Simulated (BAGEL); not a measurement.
# UHF/STO-3G (density fitting with qzvpp-jkfit) run of AlSiH4O (SMILES [AlH][O][SiH3])

What is the vertical electron affinity of AlSiH4O at UHF/STO-3G (density fitting with qzvpp-jkfit)? 

Program for the calculation: BAGEL 1.2.2.

2 further runs of the same task are left out: 2 set aside as unsound or not needed.

## (1) The molecule

The species is AlSiH4O (7 atoms), meant as a doublet with charge 0. SMILES: `[AlH][O][SiH3]`. The coordinates come from a PBE0-D4/def2-TZVP relaxation. This is one conformer, not always the lowest.

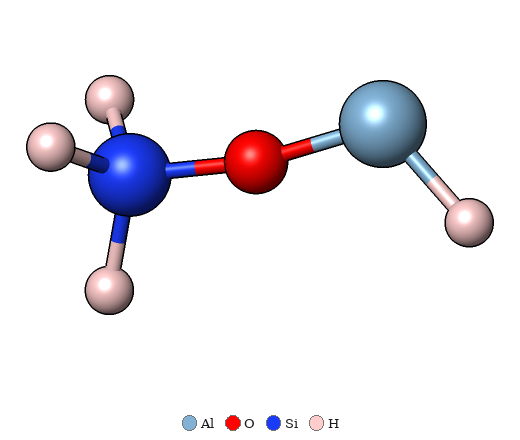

The structure, seen from a chosen angle (aluminium light blue, oxygen red, silicon blue, hydrogen pink).

## (2) A single-point energy at UHF/STO-3G (density fitting with qzvpp-jkfit)

Input file job.json:

```json
{ "bagel": [

{
  "title": "molecule",
  "basis": "sto-3g",
  "df_basis": "qzvpp-jkfit",
  "angstrom": true,
  "geometry": [
    { "atom": "Al", "xyz": [   -1.643700,   -1.503700,   -0.201100 ] },
    { "atom": "O", "xyz": [   -0.403000,   -0.368600,   -0.047300 ] },
    { "atom": "Si", "xyz": [    0.870900,    0.567400,    0.335800 ] },
    { "atom": "H", "xyz": [   -2.580100,   -1.352800,   -1.500200 ] },
    { "atom": "H", "xyz": [    1.204400,    1.463600,   -0.802700 ] },
    { "atom": "H", "xyz": [    0.554900,    1.401200,    1.526200 ] },
    { "atom": "H", "xyz": [    2.057800,   -0.275200,    0.643500 ] }
  ]
},
{ "title": "uhf", "nopen": 1 },
{ "title": "print", "file": "orbitals.molden", "orbitals": true }

]}
```

The run is started by

```sh
$ BAGEL_NUM_THREADS=1 BAGEL job.json > job.out
```

What it wrote:

```text
* using 1 threads per process

  ===============================================================
  ===============================================================

  *** Geometry ***

  { "atom" : "Al", "xyz" : [     -3.106143,     -2.841581,     -0.380024 ] },
  { "atom" : "O", "xyz" : [     -0.761560,     -0.696553,     -0.089384 ] },
  { "atom" : "Si", "xyz" : [      1.645762,      1.072231,      0.634570 ] },
  { "atom" : "H", "xyz" : [     -4.875682,     -2.556422,     -2.834967 ] },
  { "atom" : "H", "xyz" : [      2.275986,      2.765803,     -1.516883 ] },
  { "atom" : "H", "xyz" : [      1.048609,      2.647884,      2.884100 ] },
  { "atom" : "H", "xyz" : [      3.888678,     -0.520053,      1.216039 ] },

  Number of auxiliary basis functions:      405

  Since a DF basis is specified, we compute 2- and 3-index integrals:
    o Being stored without compression. Storage requirement is 0.002 GB

  Number of basis functions:       27
  Number of electrons      :       39

    * METHOD: MOLECULE                             0.09

  *** Open-shell HF ***

  === Nuclear Repulsion ===
   131.6628242392

      * DIIS with orbital gradients will be used.

  === UHF iteration (sto-3g) ===
      0       -600.66788074          0.03370030           0.02
      1       -600.74460691          0.01563870           0.02
      2       -600.75971176          0.00657704           0.02
      3       -600.76275780          0.00116185           0.02
      4       -600.76333539          0.00029450           0.02
      5       -600.76340759          0.00007949           0.02
      6       -600.76341991          0.00003924           0.02
      7       -600.76342437          0.00001165           0.02
      8       -600.76342456          0.00000548           0.02
      9       -600.76342458          0.00000143           0.02
     10       -600.76342458          0.00000057           0.02
     11       -600.76342458          0.00000013           0.02
     12       -600.76342458          0.00000003           0.02
     13       -600.76342458          0.00000001           0.02
     14       -600.76342458          0.00000001           0.02
    * SCF iteration converged.

    * S^2 (UHF) is 0.7614

    * Permanent dipole moment:
           (    0.187126,     0.600112,    -0.478660) a.u.

    * METHOD: UHF                                  0.34

    * METHOD: PRINT                                0.00

  ===============================================================
```

Wall time 0.58 s (1 thread of Arm Neoverse V2, shared host).

## (3) The singlet anion

Input file calc.json:

```json
{ "bagel" : [

{
  "title" : "molecule",
  "basis" : "sto-3g",
  "df_basis" : "qzvpp-jkfit",
  "angstrom" : true,
  "geometry" : [
    { "atom" : "Al", "xyz" : [      -1.643700,      -1.503700,      -0.201100 ] },
    { "atom" : "O", "xyz" : [      -0.403000,      -0.368600,      -0.047300 ] },
    { "atom" : "Si", "xyz" : [       0.870900,       0.567400,       0.335800 ] },
    { "atom" : "H", "xyz" : [      -2.580100,      -1.352800,      -1.500200 ] },
    { "atom" : "H", "xyz" : [       1.204400,       1.463600,      -0.802700 ] },
    { "atom" : "H", "xyz" : [       0.554900,       1.401200,       1.526200 ] },
    { "atom" : "H", "xyz" : [       2.057800,      -0.275200,       0.643500 ] }
  ]
},

{ "title" : "hf", "charge" : -1 },

{ "title" : "print", "file" : "orbitals.molden", "orbitals" : true }

]}
```

The run is started by

```sh
$ BAGEL_NUM_THREADS=1 BAGEL calc.json > calc.out
```

What it wrote:

```text
* using 1 threads per process

  ===============================================================
  ===============================================================

  *** Geometry ***

  { "atom" : "Al", "xyz" : [     -3.106143,     -2.841581,     -0.380024 ] },
  { "atom" : "O", "xyz" : [     -0.761560,     -0.696553,     -0.089384 ] },
  { "atom" : "Si", "xyz" : [      1.645762,      1.072231,      0.634570 ] },
  { "atom" : "H", "xyz" : [     -4.875682,     -2.556422,     -2.834967 ] },
  { "atom" : "H", "xyz" : [      2.275986,      2.765803,     -1.516883 ] },
  { "atom" : "H", "xyz" : [      1.048609,      2.647884,      2.884100 ] },
  { "atom" : "H", "xyz" : [      3.888678,     -0.520053,      1.216039 ] },

  Number of auxiliary basis functions:      405

  Since a DF basis is specified, we compute 2- and 3-index integrals:
    o Being stored without compression. Storage requirement is 0.002 GB

  Number of basis functions:       27
  Number of electrons      :       39

    * METHOD: MOLECULE                             0.09

  *** RHF ***

  === Nuclear Repulsion ===
   131.6628242392

      * DIIS with orbital gradients will be used.

  === RHF iteration (sto-3g) ===
      0       -600.40383316          0.01824431           0.01
      1       -600.48976187          0.00840587           0.01
      2       -600.50707121          0.00130217           0.01
      3       -600.50802191          0.00023176           0.01
      4       -600.50805514          0.00004261           0.01
      5       -600.50805612          0.00000537           0.01
      6       -600.50805614          0.00000115           0.01
      7       -600.50805614          0.00000020           0.01
      8       -600.50805614          0.00000003           0.01
      9       -600.50805614          0.00000001           0.01
    * SCF iteration converged.

    * Permanent dipole moment:
           (   -1.867264,    -1.346791,    -0.629760) a.u.

    * METHOD: HF                                   0.15

    * METHOD: PRINT                                0.00

  ===============================================================
```

Run time: 0.4 s. Hardware: 1 thread of Arm Neoverse V2, shared host.

## (4) Outcome

At UHF/STO-3G (density fitting with qzvpp-jkfit):

| quantity | value |
| --- | --- |
| doublet AlSiH4O: total energy | -600.76342 Eh |
| doublet AlSiH4O: dipole moment | 2.01 D |
| doublet AlSiH4O: ⟨S²⟩ | 0.761 |
| singlet anion: total energy | -600.50806 Eh |
| singlet anion: HOMO energy | 6.28 eV |
| singlet anion: LUMO energy | 18.56 eV |
| singlet anion: HOMO–LUMO gap (to an unbound level, set by the basis) | 12.28 eV |
| vertical electron affinity (to the singlet anion) | -6.949 eV |

The anion lies 6.95 eV (670 kJ/mol) above the neutral: the electron isn't bound at this level, and such a value depends on the basis. Without diffuse functions anions come out too high. Hartree–Fock misses the correlation that binds many anions. In a minimal basis such a difference can be off by several eV, whatever the method. The HOMO (singlet anion) lies at positive energy, 6.28 eV: the electron is unbound at this level or held by a compact basis; values depend on the basis.
